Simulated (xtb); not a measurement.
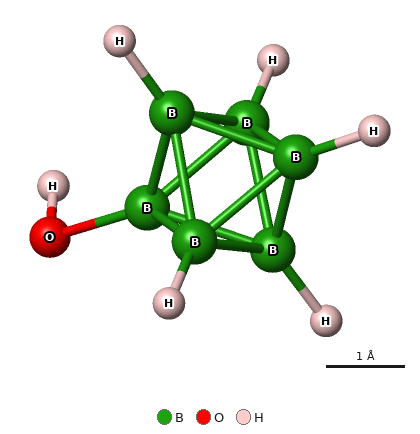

Fig. 1: The structure (ball-and-stick view, seen at a tilt). Bond lengths as drawn: B–B 1.68 to 1.72 Å, B–H 1.26 to 1.28 Å, B–O 1.59 Å and H–O 0.96 Å.

## Energy and gradient calculation, with input and output: B$_{6}$H$_{6}$O (charge −2)

System: B$_{6}$H$_{6}$O, charge −2.
Method: GFN0-xTB (xtb 6.7.1).

The geometry comes from this level: GFN2-xTB.

### Input (coord)
```
$coord
      0.472733887336      1.343179534862     -1.098441104461  b
     -2.274625541690      0.355060641556      0.292189453390  b
      0.420842007954      0.640428183636      2.035896440366  b
     -0.759575415793     -2.279463240569      1.312414793553  b
     -0.697592398906     -1.523005872881     -1.830029676349  b
      1.987028122783     -1.293914374793     -0.012736754080  b
      1.299923703869      3.809158743931     -2.584313858993  o
      1.540844887497      4.995320935097     -1.243704351661  h
     -4.503122868677      1.216208836548      0.469729222798  h
      1.012118415088      1.807768702601      4.062041893928  h
     -1.414497798805     -4.207531908263      2.577945481953  h
     -1.292081340452     -2.694465994798     -3.823350587127  h
      4.208004339794     -2.168763084188     -0.157622056055  h
$end
```

### File xcontrol
```
$chrg -2
$spin 0
$end
```

Machine: 1 thread of Intel Xeon @ 2.90GHz (Ice Lake), 16 GiB of memory available, shared host.

Launched with:
```bash
xtb --grad --gfn 0 -I xcontrol --parallel 1 -- coord > coord.out
```

### Log
```
* xtb version 6.7.1
   ID    Z sym.   atoms
    1    5 b      1-6
    2    8 o      7
    3    1 h      8-13

           -------------------------------------------------
          |                Calculation Setup                |
           -------------------------------------------------

          program call               : xtb --grad --gfn 0 -I xcontrol --parallel 1 -- coord
          coordinate file            : coord
          omp threads                :                     1

           -------------------------------------------------
          |                 G F N 0 - x T B                 |
           -------------------------------------------------

      * Hamiltonian:
        H0-scaling (s, p, d)           2.000000    2.486800    2.270000
        zeta-weighting                 1.000000
      * Dispersion:
        s8                             2.850000
        a1                             0.800000
        a2                             4.600000
        s9                             0.000000
      * Repulsion:
        kExp                           1.500000
        rExp                           1.000000
      * Coulomb:
        alpha                          0.000000
        third order                    atomic
        anisotropic                    false
      * Polar bond correction:
        rad-shift                      0.053700
        strength                      -0.012900
        en-exp                         3.484700
        en-scale                       0.509700

          ...................................................
          :                      SETUP                      :
          :.................................................:
          :  # basis functions                  40          :
          :  # atomic orbitals                  40          :
          :  # shells                           26          :
          :  # electrons                        32          :
          :  electronic temp.          300.0000000     K    :
          :  accuracy                    1.0000000          :
          :  -> integral cutoff          0.2500000E+02      :
          :  -> integral neglect         0.1000000E-07      :
          ...................................................
  Checking positiv definite overlap ...  done.

         #    Occupation            Energy/Eh            Energy/eV
      -------------------------------------------------------------
         1        2.0000           -0.6814930             -18.5444
       ...           ...                  ...                  ...
        10        2.0000           -0.4380147             -11.9190
        11        2.0000           -0.4079695             -11.1014
        12        2.0000           -0.4023274             -10.9479
        13        2.0000           -0.4009941             -10.9116
        14        2.0000           -0.3592837              -9.7766
        15        2.0000           -0.3586232              -9.7586
        16        2.0000           -0.3562456              -9.6939 (HOMO)
        17                         -0.1794095              -4.8820 (LUMO)
        18                         -0.1481671              -4.0318
        19                         -0.1432256              -3.8974
        20                         -0.1416128              -3.8535
        21                         -0.1189616              -3.2371
       ...                                ...                  ...
        40                          0.4550714              12.3831
      -------------------------------------------------------------
                  HL-Gap            0.1768361 Eh            4.8120 eV
             Fermi-level            0.0000000 Eh            0.0000 eV

 EHT (total)                   0 d,  0 h,  0 min,  0.003 sec
 EHT setup                      ...        0 min,  0.000 sec (  1.980%)
 Coordination number            ...        0 min,  0.000 sec (  1.009%)
 EEQ model density              ...        0 min,  0.000 sec (  1.352%)
 D4 Dispersion                  ...        0 min,  0.000 sec (  4.400%)
 Integral evaluation            ...        0 min,  0.001 sec ( 28.244%)
 Cholesky factorization         ...        0 min,  0.000 sec (  1.390%)
 Zeroth order Hamiltonian       ...        0 min,  0.000 sec ( 16.085%)
 Gradient calculation           ...        0 min,  0.001 sec ( 42.318%)

         :::::::::::::::::::::::::::::::::::::::::::::::::::::
         ::                     SUMMARY                     ::
         :::::::::::::::::::::::::::::::::::::::::::::::::::::
         :: total energy             -16.726797950859 Eh    ::
         :: gradient norm              0.081310299561 Eh/a0 ::
         :: HOMO-LUMO gap              4.811954628909 eV    ::
         ::.................................................::
         :: H0 energy                -14.764221072853 Eh    ::
         :: repulsion energy           0.169456052377 Eh    ::
         :: electrostat energy        -2.115557233867 Eh    ::
         :: -> Gsolv                   0.000000000000 Eh    ::
         ::    -> Gsasa                0.000000000000 Eh    ::
         ::    -> Gshift               0.000000000000 Eh    ::
         :: dispersion energy         -0.004894370148 Eh    ::
         :: short-range corr.         -0.011581326368 Eh    ::
         :: add. restraining           0.000000000000 Eh    ::
         :: total charge              -2.000000000000 e     ::
         :::::::::::::::::::::::::::::::::::::::::::::::::::::

           -------------------------------------------------
          |                Property Printout                |
           -------------------------------------------------

    * Orbital Energies and Occupations

         #    Occupation            Energy/Eh            Energy/eV
      -------------------------------------------------------------
         1        2.0000           -0.6814930             -18.5444
       ...           ...                  ...                  ...
         4        2.0000           -0.5018263             -13.6554
         5        2.0000           -0.4999819             -13.6052
         6        2.0000           -0.4989235             -13.5764
         7        2.0000           -0.4985041             -13.5650
         8        2.0000           -0.4839602             -13.1692
         9        2.0000           -0.4693319             -12.7712
        10        2.0000           -0.4380147             -11.9190
        11        2.0000           -0.4079695             -11.1014
        12        2.0000           -0.4023274             -10.9479
        13        2.0000           -0.4009941             -10.9116
        14        2.0000           -0.3592837              -9.7766
        15        2.0000           -0.3586232              -9.7586
        16        2.0000           -0.3562456              -9.6939 (HOMO)
        17                         -0.1794095              -4.8820 (LUMO)
        18                         -0.1481671              -4.0318
        19                         -0.1432256              -3.8974
        20                         -0.1416128              -3.8535
        21                         -0.1189616              -3.2371
        22                         -0.1099436              -2.9917
        23                         -0.0996013              -2.7103
        24                         -0.0995054              -2.7077
        25                         -0.0938466              -2.5537
        26                         -0.0767265              -2.0878
        27                         -0.0731907              -1.9916
       ...                                ...                  ...
        40                          0.4550714              12.3831
      -------------------------------------------------------------
                  HL-Gap            0.1768361 Eh            4.8120 eV
             Fermi-level            0.0000000 Eh            0.0000 eV

     #   Z          covCN         q      C6AA      α(0)
     1   5 b        4.572     0.005    33.389     9.216
     2   5 b        4.679    -0.158    38.127     9.848
     3   5 b        4.674    -0.160    38.168     9.854
     4   5 b        4.696    -0.171    38.545     9.902
     5   5 b        4.684    -0.156    38.039     9.837
     6   5 b        4.681    -0.158    38.106     9.846
     7   8 o        1.551    -0.770    29.485     7.340
     8   1 h        0.806     0.174     1.259     1.762
     9   1 h        0.873    -0.119     6.288     3.926
    10   1 h        0.863    -0.124     6.505     3.995
    11   1 h        0.872    -0.132     6.880     4.107
    12   1 h        0.878    -0.115     6.160     3.886
    13   1 h        0.876    -0.117     6.235     3.909

 Mol. C6AA /au·bohr⁶  :       3113.576405
 Mol. C8AA /au·bohr⁸  :      92066.195642
 Mol. α(0) /au        :         87.428428

Wiberg/Mayer (AO) data.
largest (>0.10) Wiberg bond orders for each atom

 ---------------------------------------------------------------------------
     #   Z sym  total        # sym  WBO       # sym  WBO       # sym  WBO
 ---------------------------------------------------------------------------
     1   5 b    3.625 --     7 o    0.764     5 b    0.722     3 b    0.688
                             6 b    0.674     2 b    0.669
     2   5 b    3.703 --     9 h    0.841     4 b    0.702     3 b    0.689
                             5 b    0.672     1 b    0.669     6 b    0.109
     3   5 b    3.703 --    10 h    0.837     2 b    0.689     6 b    0.689
                             1 b    0.688     4 b    0.670     5 b    0.105
     4   5 b    3.703 --    11 h    0.840     6 b    0.703     2 b    0.702
                             5 b    0.677     3 b    0.670
     5   5 b    3.705 --    12 h    0.842     1 b    0.722     4 b    0.677
                             2 b    0.672     6 b    0.665     3 b    0.105
     6   5 b    3.703 --    13 h    0.842     4 b    0.703     3 b    0.689
                             1 b    0.674     5 b    0.665     2 b    0.109
     7   8 o    1.811 --     8 h    0.984     1 b    0.764
     8   1 h    0.998 --     7 o    0.984
     9   1 h    0.850 --     2 b    0.841
    10   1 h    0.846 --     3 b    0.837
    11   1 h    0.847 --     4 b    0.840
    12   1 h    0.852 --     5 b    0.842
    13   1 h    0.851 --     6 b    0.842
 ---------------------------------------------------------------------------

Topologies differ in total number of bonds
Writing topology from bond orders to xtbtopo.mol

 dipole moment from electron density (au)
     X       Y       Z
   0.1860   0.7554   0.4462  total (Debye):    2.279

           -------------------------------------------------
          | TOTAL ENERGY              -16.726797950859 Eh   |
          | GRADIENT NORM               0.081310299561 Eh/α |
          | HOMO-LUMO GAP               4.811954628909 eV   |
           -------------------------------------------------

------------------------------------------------------------------------
------------------------------------------------------------------------
 total:
 *  cpu-time:     0 d,  0 h,  0 min,  0.012 sec
 * ratio c/w:     1.000 speedup
 SCF:
 *  cpu-time:     0 d,  0 h,  0 min,  0.003 sec
 * ratio c/w:     1.000 speedup
```

### Standard error
```
normal termination of xtb
```

### Summary

| quantity | value |
| --- | --- |
| outcome | converged |
| electrons treated | 32 |
| total energy | −16.726798 hartree |
| dispersion energy | −0.004894 hartree |
| basis functions | 40 |
| largest force | 2.613 eV/Å |
| HOMO | −9.69 eV |
| LUMO | −4.88 eV |
| peak memory | 0.07 GiB |
